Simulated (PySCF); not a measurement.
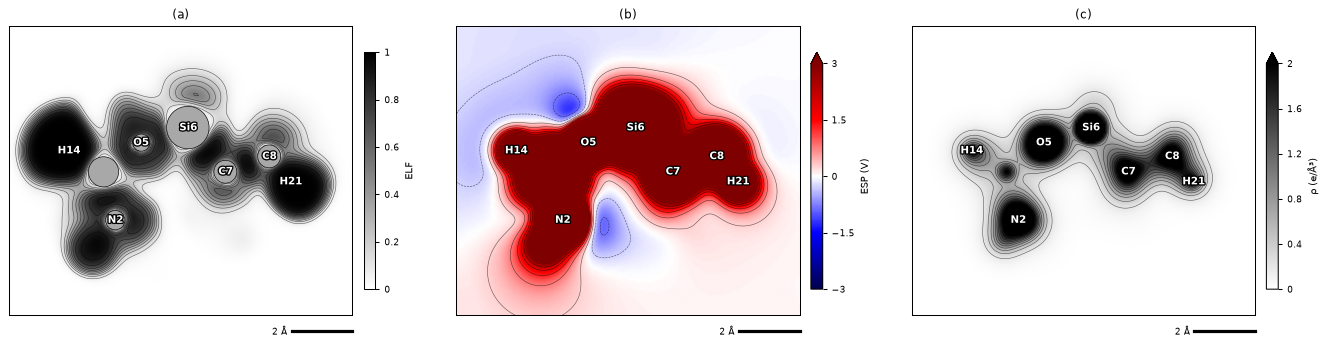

C4H16N2OSi2. (a) electron localisation function; (b) electrostatic potential; (c) total electron density on the plane of atoms C7, C8 and H21. Grey discs cover the atomic cores in the ELF map.

Geometry: GFN2-xTB.

Level of theory: PBE0/pcSseg-1, SCF density, gas phase, non-relativistic (PySCF 2.14.0).

```xyz
25

C     2.0613    1.5920   -0.7006
N     2.2519    0.1715   -0.5282
Si    2.0884   -0.6170    0.9900
N     2.2359   -2.2872    0.6019
O     0.6746   -0.1186    1.6339
Si   -0.9189    0.1381    1.6951
C    -1.6663    0.4651   -0.0313
C    -3.1837    0.6184    0.0481
C    -1.2961   -0.6322   -1.0279
H     1.7001    1.8037   -1.7103
H     2.9819    2.1629   -0.5366
H     1.3162    1.9297    0.0157
H     2.9577   -0.1891   -1.1518
H     3.0334   -0.3263    2.0635
H     1.7303   -2.6476   -0.1911
H     2.1814   -2.9414    1.3634
H    -1.5157   -1.0655    2.2854
H    -1.0668    1.3149    2.5553
H    -1.2618    1.4076   -0.4193
H    -3.6421   -0.2974    0.4160
H    -3.6044    0.8372   -0.9330
H    -3.4548    1.4261    0.7244
H    -1.6969   -1.5922   -0.7065
H    -0.2151   -0.7174   -1.1105
H    -1.7012   -0.4109   -2.0157
```

Read the bonding off the picture.

Answer. The plane passes through N, O, Si, C and H nuclei.
C–C (1.53 Å): the density is about 1.6 e/Å³ at the midpoint; the ELF peaks at about 0.95 between the atoms: a shared electron pair.
Si–O (1.62 Å): the density is about 1.1 e/Å³ at the midpoint; the ELF peaks at about 0.85 between the atoms, as expected for a polar covalent bond.
C–Si (1.91 Å): ρ is about 0.94 e/Å³ halfway; the ELF peaks at about 0.95 between the atoms; a shared electron pair.
C–H (1.09 Å): the density is about 2 e/Å³ at the midpoint; the ELF climbs to about 1 towards the hydrogen, as it does in any bond to H: a covalent bond by its length.
The ELF also peaks beside O5, away from the bonds: lone-pair regions.
Outside the dense part of the molecule the potential is most negative (−1.2 V) near O5.

Timing: the PBE0/pcSseg-1 NMR shielding run behind this (25 atoms in its input) took 82 s (wall time) on one thread of Arm Neoverse V1, with a peak memory of 1.1 GiB. The host was shared, so the time is rough.
